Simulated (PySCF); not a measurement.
## Geometry relaxation, with input and output: GaHBrCl

The run: geometry relaxation of GaHBrCl. Method and program: PBE0-D3(BJ)/def2-SVP geometry optimisation, gas phase (PySCF 2.14.0).

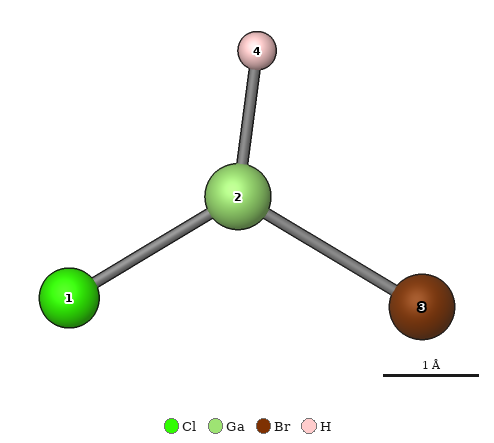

**Figure 1.** The structure as given in the input (ball-and-stick view, seen on its broad side; atoms are numbered from 1 in the order of the input). Sticks mark near contacts.

## The input
```
{"job": {"xc": "PBE0", "basis": "def2-SVP", "d3": "d3bj", "grid": 1, "shake": 0.01, "kind": "geom"}, "charge": 0, "multiplicity": 1}
Cl    -1.648580    -1.246120    -0.014130
Ga    -0.113540     0.145820    -0.008590
Br     2.017530    -0.618710    -0.001590
H     -0.217410     1.693640    -0.008700
```

The first line tells a small driver script what to run in PySCF; the rest is the geometry in Å.

Launch command:
```bash
OMP_NUM_THREADS=1 python <driver script> task.json out
```

## The program's output
```
step   0  E = -4958.51371026  max force = 0.019554
step   1  E = -4958.51593481  max force = 0.008891
step   2  E = -4958.51616136  max force = 0.004386
step   3  E = -4958.51604075  max force = 0.003479
step   4  E = -4958.51620573  max force = 0.001896
step   5  E = -4958.51624016  max force = 0.000298
step   6  E = -4958.51624521  max force = 0.000107
optimisation converged
```

## Trajectory as extended XYZ (Å, eV, eV/Å), 7 frames, from step=0 to step=6
```
4
Properties=species:S:1:pos:R:3:forces:R:3 step=0 energy=-134928.03066
Cl   -1.6486   -1.2461   -0.0141   -0.8131  -0.7317  -0.0003
Ga   -0.1135    0.1458   -0.0086    0.8872   1.0055   0.0035
Br    2.0175   -0.6187   -0.0016    0.1958  -0.2380  -0.0027
H    -0.2174    1.6936   -0.0087   -0.2699  -0.0357  -0.0005
4
Properties=species:S:1:pos:R:3:forces:R:3 step=1 energy=-134928.09119
Cl   -1.5691   -1.3373    0.0145    0.3141   0.2878  -0.0050
Ga   -0.0300    0.1861    0.0058   -0.3094  -0.4572  -0.0098
Br    2.0944   -0.6234   -0.0159   -0.0548   0.0711   0.0127
H    -0.4371    1.6737    0.0080    0.0501   0.0983   0.0021
4
Properties=species:S:1:pos:R:3:forces:R:3 step=2 energy=-134928.09735
Cl   -1.5685   -1.3349    0.0144    0.1625   0.1157  -0.0194
Ga   -0.0361    0.1726   -0.0038   -0.2256  -0.1440   0.0382
Br    2.0941   -0.6077   -0.0090    0.0097   0.0108  -0.0052
H    -0.4313    1.6691    0.0109    0.0534   0.0175  -0.0136
4
Properties=species:S:1:pos:R:3:forces:R:3 step=3 energy=-134928.09407
Cl   -1.5507   -1.3413   -0.0063   -0.1151  -0.1058   0.0532
Ga   -0.0507    0.1668    0.0374   -0.0039   0.1789  -0.1667
Br    2.0813   -0.5994   -0.0126    0.0894  -0.0224   0.0560
H    -0.4217    1.6731   -0.0060    0.0296  -0.0507   0.0575
4
Properties=species:S:1:pos:R:3:forces:R:3 step=4 energy=-134928.09856
Cl   -1.5563   -1.3417    0.0017   -0.0583  -0.0601   0.0155
Ga   -0.0507    0.1667    0.0138   -0.0019   0.0975  -0.0512
Br    2.0853   -0.5978   -0.0058    0.0391  -0.0134   0.0192
H    -0.4201    1.6720    0.0028    0.0211  -0.0240   0.0165
4
Properties=species:S:1:pos:R:3:forces:R:3 step=5 energy=-134928.09950
Cl   -1.5599   -1.3421    0.0049   -0.0027   0.0002  -0.0014
Ga   -0.0508    0.1694    0.0034   -0.0153  -0.0033   0.0001
Br    2.0854   -0.6017   -0.0019    0.0065   0.0014   0.0021
H    -0.4165    1.6736    0.0062    0.0115   0.0017  -0.0008
4
Properties=species:S:1:pos:R:3:forces:R:3 step=6 energy=-134928.09963
Cl   -1.5633   -1.3406    0.0040   -0.0007  -0.0028  -0.0017
Ga   -0.0517    0.1680    0.0028   -0.0028   0.0006   0.0026
Br    2.0856   -0.6014   -0.0003   -0.0021  -0.0021   0.0006
H    -0.4124    1.6732    0.0060    0.0055   0.0043  -0.0015
```

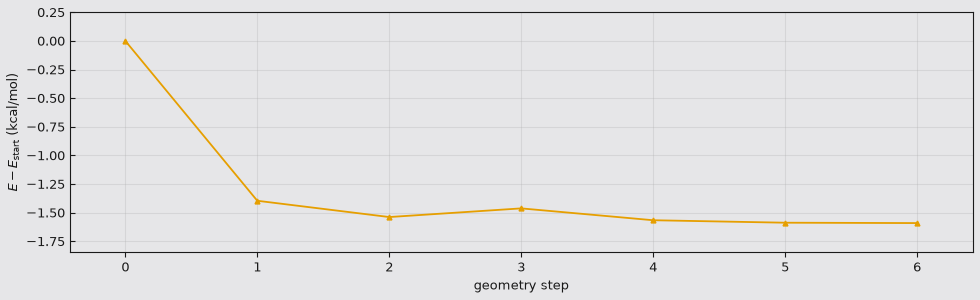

**Figure 2.** Progress of the relaxation, step by step (steps are counted from 0).

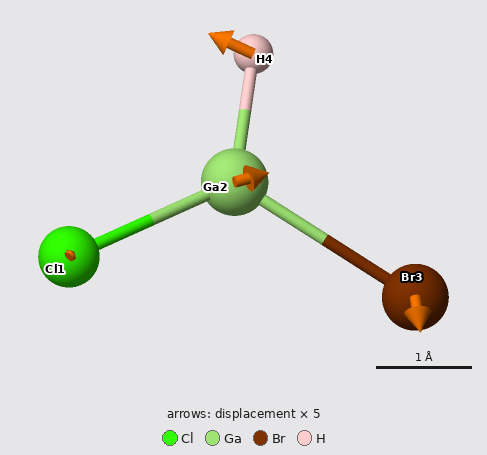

**Figure 3.** The starting structure with the displacements as orange arrows, magnified 5 times (ball-and-stick view, seen at an oblique angle). The two geometries are laid on each other by the best rigid fit. The energy falls by 1.59 kcal/mol in 6 geometry steps. Largest force component: 1 eV/Å at the start, 0.0055 eV/Å at the end. The atom that moves furthest after the best rigid fit is H4 (0.11 Å). By element the largest moves are H 0.11 Å, Br 0.08 Å, Ga 0.08 Å, Cl 0.02 Å. Among the contacts that change: Cl1–Ga2 2.072 → 2.136 Å, Ga2–Br3 2.264 → 2.272 Å. Among the angles that change: Br3–Ga2–H4 113.6° → 123.3°, Cl1–Ga2–H4 128.4° → 121.5°, Cl1–Ga2–Br3 118.1° → 115.3°. (Atoms are counted from 1 in the order of the input.)

## Key numbers

- outcome: converged
- total energy: −4958.516245 hartree
- dipole moment: 1.57 D
- point group: Cs
- hardware: 1 CPU thread, shared host
- wall time: 20 s
- peak memory: 0.36 GiB

Hardware used: one thread of Arm Neoverse V2. The machine was shared with other jobs.
